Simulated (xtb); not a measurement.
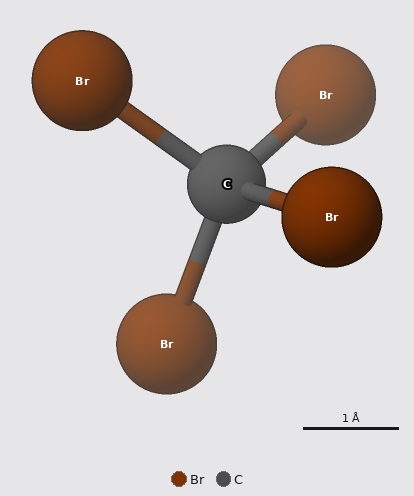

*The structure as given in the input (ball-and-stick view, seen at a tilt).*

Bond lengths as drawn: Br–C 1.94 Å.

# Run report: CBr4, frequency calculation

System: CBr4 (carbon tetrabromide), SMILES BrC(Br)(Br)Br.
Method: GFN2-xTB (xtb 6.7.1 later snapshot).

The geometry was optimised with GFN2-xTB.

**The input (input.xyz)**
```
5
carbon tetrabromide
Br     0.15058    -0.87907     1.72365
C      0.00030    -0.00012     0.00003
Br    -1.31853     1.41912     0.11094
Br    -0.55151    -1.29194    -1.33888
Br     1.71917     0.75201    -0.49575
```

**File .CHRG**
```
0
```

**File .UHF**
```
0
```

Machine: 1 thread of Arm Neoverse V1, 24 GiB of memory available, shared host.

Launched with:
```bash
xtb input.xyz --ptb --hess --raman > out.txt
```

**Log**
```
* xtb version 6.7.1
   ID    Z sym.   atoms
    1   35 Br     1, 3-5
    2    6 C      2

           -------------------------------------------------
          |                Calculation Setup                |
           -------------------------------------------------

          program call               : xtb input.xyz --ptb --hess --raman
          coordinate file            : input.xyz
          omp threads                :                     1

           -------------------------------------------------
          |                 G F N 2 - x T B                 |
           -------------------------------------------------

      * Hamiltonian:
        H0-scaling (s, p, d)           1.850000    2.230000    2.230000
        zeta-weighting                 0.500000
      * Dispersion:
        s8                             2.700000
        a1                             0.520000
        a2                             5.000000
        s9                             5.000000
      * Repulsion:
        kExp                           1.500000    1.000000
        rExp                           1.000000
      * Coulomb:
        alpha                          2.000000
        third order                    shell-resolved
        anisotropic                    true
        a3                             3.000000
        a5                             4.000000
        cn-shift                       1.200000
        cn-exp                         4.000000
        max-rad                        5.000000

          ...................................................
          :                      SETUP                      :
          :.................................................:
          :  # basis functions                  44          :
          :  # atomic orbitals                  40          :
          :  # shells                           14          :
          :  # electrons                        32          :
          :  max. iterations                   250          :
          :  Hamiltonian                  GFN2-xTB          :
          :  restarted?                      false          :
          :  GBSA solvation                  false          :
          :  PC potential                    false          :
          :  electronic temp.          300.0000000     K    :
          :  accuracy                    1.0000000          :
          :  -> integral cutoff          0.2500000E+02      :
          :  -> integral neglect         0.1000000E-07      :
          :  -> SCF convergence          0.1000000E-05 Eh   :
          :  -> wf. convergence          0.1000000E-03 e    :
          :  Broyden damping             0.4000000          :
          :  net charge                          0          :
          :  unpaired electrons                  0          :
          ...................................................

 iter      E             dE          RMSdq      gap      omega  full diag
   1    -18.2203925 -0.182204E+02  0.104E+01    4.28       0.0  T
   2    -18.2384044 -0.180118E-01  0.145E+01    3.08       1.0  T
   3    -18.3356741 -0.972697E-01  0.118E+01    3.17       1.0  T
   4    -18.4485930 -0.112919E+00  0.167E+00    3.31       1.0  T
   5    -18.4491197 -0.526668E-03  0.104E+00    3.28       1.0  T
   6    -18.4491312 -0.115113E-04  0.160E-01    3.31       1.0  T
   7    -18.4491594 -0.282140E-04  0.386E-02    3.30       1.2  T
   8    -18.4491595 -0.108381E-06  0.210E-03    3.30      21.3  T
   9    -18.4491595 -0.138300E-07  0.881E-04    3.30      50.8  T
  10    -18.4491595 -0.162263E-09  0.413E-04    3.30     108.3  T

   *** convergence criteria satisfied after 10 iterations ***

         #    Occupation            Energy/Eh            Energy/eV
      -------------------------------------------------------------
         1        2.0000           -0.8937750             -24.3209
       ...           ...                  ...                  ...
        10        2.0000           -0.4818129             -13.1108
        11        2.0000           -0.4683423             -12.7442
        12        2.0000           -0.4683280             -12.7439
        13        2.0000           -0.4683130             -12.7434
        14        2.0000           -0.4616559             -12.5623
        15        2.0000           -0.4616416             -12.5619
        16        2.0000           -0.4616362             -12.5618 (HOMO)
        17                         -0.3402137              -9.2577 (LUMO)
        18                         -0.2669332              -7.2636
        19                         -0.2669101              -7.2630
        20                         -0.2668802              -7.2622
        21                         -0.0404732              -1.1013
       ...                                ...                  ...
        40                          0.5418312              14.7440
      -------------------------------------------------------------
                  HL-Gap            0.1214226 Eh            3.3041 eV
             Fermi-level           -0.4009249 Eh          -10.9097 eV

 SCC (total)                   0 d,  0 h,  0 min,  0.007 sec
 SCC setup                      ...        0 min,  0.000 sec (  1.015%)
 Dispersion                     ...        0 min,  0.000 sec (  0.314%)
 classical contributions        ...        0 min,  0.000 sec (  0.079%)
 integral evaluation            ...        0 min,  0.001 sec ( 17.008%)
 iterations                     ...        0 min,  0.004 sec ( 53.258%)
 molecular gradient             ...        0 min,  0.002 sec ( 26.613%)
 printout                       ...        0 min,  0.000 sec (  1.523%)

         :::::::::::::::::::::::::::::::::::::::::::::::::::::
         ::                     SUMMARY                     ::
         :::::::::::::::::::::::::::::::::::::::::::::::::::::
         :: total energy             -18.429102338142 Eh    ::
         :: gradient norm              0.000096884770 Eh/a0 ::
         :: HOMO-LUMO gap              3.304076127397 eV    ::
         ::.................................................::
         :: SCC energy               -18.449158102079 Eh    ::
         :: -> isotropic ES            0.009659367999 Eh    ::
         :: -> anisotropic ES          0.010783036243 Eh    ::
         :: -> anisotropic XC         -0.004072782234 Eh    ::
         :: -> dispersion             -0.007287981539 Eh    ::
         :: repulsion energy           0.020055763936 Eh    ::
         :: add. restraining           0.000000000000 Eh    ::
         :: total charge              -0.000000000000 e     ::
         :::::::::::::::::::::::::::::::::::::::::::::::::::::

           -------------------------------------------------
          |                Numerical Hessian                |
           -------------------------------------------------
step length          :   0.00500
SCC accuracy         :   0.30000
Hessian scale factor :   1.00000
frozen atoms in %    :   0.00000    0
RMS gradient         :   0.00010
estimated CPU  time      0.00 min
Hessian matrix computed using GFN2-xTB.

           -------------------------------------------------
          |                      P T B                      |
           -------------------------------------------------

                              @@@ @

Calculating vibrational intensities using PTB ...
estimated CPU  time      0.01 min
... done.

writing file <hessian>, containing the non-mass-weighted Hessian matrix in atomic units (Eₕ/Bohr²).

 projected vibrational frequencies (cm⁻¹)
eigval :       -0.00    -0.00    -0.00    -0.00     0.00     0.00
eigval :      109.93   109.96   146.96   146.97   146.98   231.65
eigval :      543.36   543.37   543.40
           -------------------------------------------------
          |                Property Printout                |
           -------------------------------------------------

    * Orbital Energies and Occupations

         #    Occupation            Energy/Eh            Energy/eV
      -------------------------------------------------------------
         1        2.0000           -0.8937756             -24.3209
       ...           ...                  ...                  ...
         4        2.0000           -0.8883200             -24.1724
         5        2.0000           -0.6471997             -17.6112
         6        2.0000           -0.5812581             -15.8168
         7        2.0000           -0.5812496             -15.8166
         8        2.0000           -0.5812450             -15.8165
         9        2.0000           -0.4818221             -13.1110
        10        2.0000           -0.4818133             -13.1108
        11        2.0000           -0.4683428             -12.7443
        12        2.0000           -0.4683285             -12.7439
        13        2.0000           -0.4683134             -12.7435
        14        2.0000           -0.4616562             -12.5623
        15        2.0000           -0.4616420             -12.5619
        16        2.0000           -0.4616367             -12.5618 (HOMO)
        17                         -0.3402149              -9.2577 (LUMO)
        18                         -0.2669352              -7.2637
        19                         -0.2669116              -7.2630
        20                         -0.2668814              -7.2622
        21                         -0.0404739              -1.1014
        22                         -0.0404734              -1.1013
        23                         -0.0267904              -0.7290
        24                         -0.0267895              -0.7290
        25                         -0.0267888              -0.7290
        26                         -0.0199150              -0.5419
        27                         -0.0199136              -0.5419
       ...                                ...                  ...
        40                          0.5418302              14.7440
      -------------------------------------------------------------
                  HL-Gap            0.1214219 Eh            3.3041 eV
             Fermi-level           -0.4009258 Eh          -10.9097 eV

     #   Z          covCN         q      C6AA      α(0)
     1  35          1.875    -0.054   186.522    22.021
     2   6          3.660     0.216    17.454     5.995
     3  35          1.876    -0.054   186.522    22.021
     4  35          1.875    -0.054   186.522    22.021
Molecule has the following symmetry elements: 4*(C3) 3*(C2) 3*(S4) 6*(sigma)
It seems to be the Td point group
     5  35          1.874    -0.054   186.522    22.021

 Mol. C6AA /au·bohr⁶  :       3455.142653
 Mol. C8AA /au·bohr⁸  :     208588.536336
 Mol. α(0) /au        :         94.077653

Wiberg/Mayer (AO) data.
largest (>0.10) Wiberg bond orders for each atom

 ---------------------------------------------------------------------------
     #   Z sym  total        # sym  WBO       # sym  WBO       # sym  WBO
 ---------------------------------------------------------------------------
     1  35      1.150 --     2      0.987
     2   6      3.948 --     5      0.987     1      0.987     4      0.987
                             3      0.987
     3  35      1.150 --     2      0.987
     4  35      1.150 --     2      0.987
     5  35      1.150 --     2      0.987
 ---------------------------------------------------------------------------

Topologies differ in total number of bonds
Writing topology from bond orders to xtbtopo.mol

molecular dipole:
                 x           y           z       tot (Debye)
 q only:        0.000      -0.000       0.000
   full:        0.001      -0.001       0.000       0.004
molecular quadrupole (traceless):
                xx          xy          yy          xz          yz          zz
 q only:        0.000      -0.001       0.000       0.000       0.000      -0.000
  q+dip:        0.001       0.005      -0.004      -0.001      -0.002       0.003
   full:        0.001       0.005      -0.003      -0.001      -0.002       0.002

           -------------------------------------------------
          |               Frequency Printout                |
           -------------------------------------------------
 projected vibrational frequencies (cm⁻¹)
eigval :       -0.00    -0.00    -0.00    -0.00     0.00     0.00
eigval :      109.93   109.96   146.96   146.97   146.98   231.65
eigval :      543.36   543.37   543.40
 reduced masses (amu)
    1:     75.12    2:     72.31    3:     68.74    4:     75.36    5:     70.77    6:     73.06
    7:     79.90    8:     79.90    9:     73.60   10:     73.60   11:     73.60   12:     79.90
   13:     12.56   14:     12.56   15:     12.56
 IR intensities (km·mol⁻¹)
    1:      0.00    2:      0.00    3:      0.00    4:      0.00    5:      0.00    6:      0.00
    7:      0.00    8:      0.00    9:      0.15   10:      0.15   11:      0.13   12:      0.00
   13:    134.30   14:    135.01   15:    135.60
 Raman intensities (Ä⁴*amu⁻¹)
    1:      0.00    2:      0.00    3:      0.00    4:      0.00    5:      0.00    6:      0.00
    7:      1.70    8:      1.71    9:      2.85   10:      2.85   11:      2.86   12:     14.63
   13:      7.53   14:      7.52   15:      7.49
 output can be read by thermo (or use thermo option).
 writing <g98.out> molden fake output.
 recommended (thermochemical) frequency scaling factor: 1.0
           -------------------------------------------------
          |             Thermodynamic Functions             |
           -------------------------------------------------

td  symmetry found (for desy threshold:  0.10E+00) used in thermo

          ...................................................
          :                      SETUP                      :
          :.................................................:
          :  # frequencies                           9      :
          :  # imaginary freq.                       0      :
          :  linear?                             false      :
          :  only rotor calc.                    false      :
          :  symmetry                               td      :
          :  rotational number                      12      :
          :  scaling factor                  1.0000000      :
          :  rotor cutoff                   50.0000000 cm⁻¹ :
          :  imag. cutoff                  -20.0000000 cm⁻¹ :
          :.................................................:

    mode    ω/cm⁻¹     T·S(HO)/kcal·mol⁻¹    T·S(FR)/kcal·mol⁻¹   T·S(vib)
   ------------------------------------------------------------------------
       1    109.93    -0.97498 ( 95.90%)    -0.82310 (  4.10%)    -0.96875
       2    109.96    -0.97482 ( 95.90%)    -0.82302 (  4.10%)    -0.96860
       3    146.96    -0.80835 ( 98.68%)    -0.73712 (  1.32%)    -0.80741
       4    146.97    -0.80832 ( 98.68%)    -0.73710 (  1.32%)    -0.80738
       5    146.98    -0.80827 ( 98.68%)    -0.73707 (  1.32%)    -0.80732
       6    231.65    -0.55639 ( 99.78%)    -0.60233 (  0.22%)    -0.55649
   ------------------------------------------------------------------------

   temp. (K)  partition function   enthalpy   heat capacity  entropy
                                   cal/mol     cal/K/mol   cal/K/mol   J/K/mol
 298.15  VIB   83.8                 2806.202     14.740     18.163
         ROT  0.145E+06              888.727      2.981     26.594
         INT  0.121E+08             3694.929     17.721     44.756
         TR   0.185E+27             1481.212      4.968     43.291
         TOT                        5176.1413    22.6887    88.0476   368.3913

       T/K    H(0)-H(T)+PV         H(T)/Eh          T*S/Eh         G(T)/Eh
   ------------------------------------------------------------------------
    298.15    0.824871E-02    0.139956E-01    0.418343E-01   -0.278387E-01
   ------------------------------------------------------------------------

         :::::::::::::::::::::::::::::::::::::::::::::::::::::
         ::                  THERMODYNAMIC                  ::
         :::::::::::::::::::::::::::::::::::::::::::::::::::::
         :: total free energy         -18.456941052999 Eh   ::
         ::.................................................::
         :: total energy              -18.429102338118 Eh   ::
         :: zero point energy           0.005746849527 Eh   ::
         :: G(RRHO) w/o ZPVE           -0.033585564408 Eh   ::
         :: G(RRHO) contrib.           -0.027838714881 Eh   ::
         :::::::::::::::::::::::::::::::::::::::::::::::::::::

           -------------------------------------------------
          | TOTAL ENERGY              -18.429102338118 Eh   |
          | TOTAL ENTHALPY            -18.415106782378 Eh   |
          | TOTAL FREE ENERGY         -18.456941052999 Eh   |
          | GRADIENT NORM               0.000096549299 Eh/α |
          | HOMO-LUMO GAP               3.304056879295 eV   |
           -------------------------------------------------

------------------------------------------------------------------------
------------------------------------------------------------------------
 total:
 *  cpu-time:     0 d,  0 h,  0 min,  0.755 sec
 * ratio c/w:     1.000 speedup
 SCF:
 *  cpu-time:     0 d,  0 h,  0 min,  0.007 sec
 * ratio c/w:     1.000 speedup
 analytical hessian:
 *  cpu-time:     0 d,  0 h,  0 min,  0.740 sec
 * ratio c/w:     1.000 speedup
```

**File vibspectrum**
```
$vibrational spectrum
#  mode     symmetry     wave number   IR intensity   Raman activity   Raman scatt. cross-section   selection rules
#                           (cm⁻¹)      (km*mol⁻¹)      (Å⁴*amu⁻¹)             (Å²*sr⁻¹)              IR     RAMAN
     1                      -0.00         0.00000         0.00000             0.00000E+00              -       -
     2                      -0.00         0.00000         0.00000             0.00000E+00              -       -
     3                      -0.00         0.00000         0.00000             0.00000E+00              -       -
     4                      -0.00         0.00000         0.00000             0.00000E+00              -       -
     5                       0.00         0.00000         0.00000             0.00000E+00              -       -
     6                       0.00         0.00000         0.00000             0.00000E+00              -       -
     7        a            109.93         0.00056         1.69923             0.30573E-13             NO      YES
     8        a            109.96         0.00037         1.71240             0.30795E-13             NO      YES
     9        a            146.96         0.14896         2.85245             0.30878E-13             YES     YES
    10        a            146.97         0.15227         2.85448             0.30897E-13             YES     YES
    11        a            146.98         0.13363         2.85699             0.30919E-13             YES     YES
    12        a            231.65         0.00018        14.62788             0.74497E-13             NO      YES
    13        a            543.36       134.29784         7.53337             0.11118E-13             YES     YES
    14        a            543.37       135.01172         7.52424             0.11105E-13             YES     YES
    15        a            543.40       135.59740         7.48863             0.11051E-13             YES     YES
$end
```

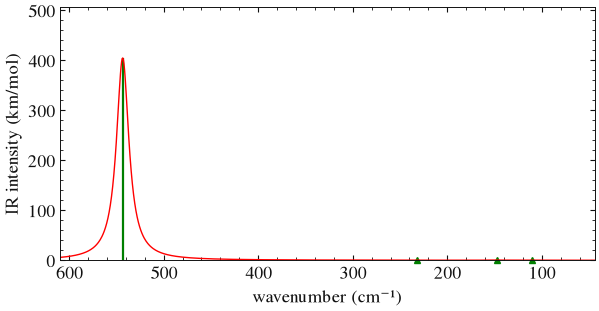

*Harmonic infrared spectrum, unscaled: sticks (degenerate modes added up, dark ones marked on the axis) with a Lorentzian envelope of 16 cm⁻¹ full width, scaled to the tallest stick.*

9 modes from 110 to 543 cm⁻¹, none imaginary. The strongest line is at 543 cm⁻¹ (405 km/mol). All modes, in cm⁻¹ (km/mol): 110 (0.0), 110 (0.0), 147 (0.1), 147 (0.2), 147 (0.1), 232 (0.0), 543 (134), 543 (135), 543 (136).

**Summary**

- outcome: converged
- electrons treated: 32
- total energy: −18.429102 hartree
- dispersion energy: −0.007288 hartree
- basis functions: 44
- HOMO: −12.56 eV
- LUMO: −9.26 eV
- zero-point energy: 0.005747 hartree
- dipole moment: 0.00 D
- wavenumbers, lowest and highest: 110 and 543 cm⁻¹
- wall time: 0.77 s
- peak memory: 0.075 GiB
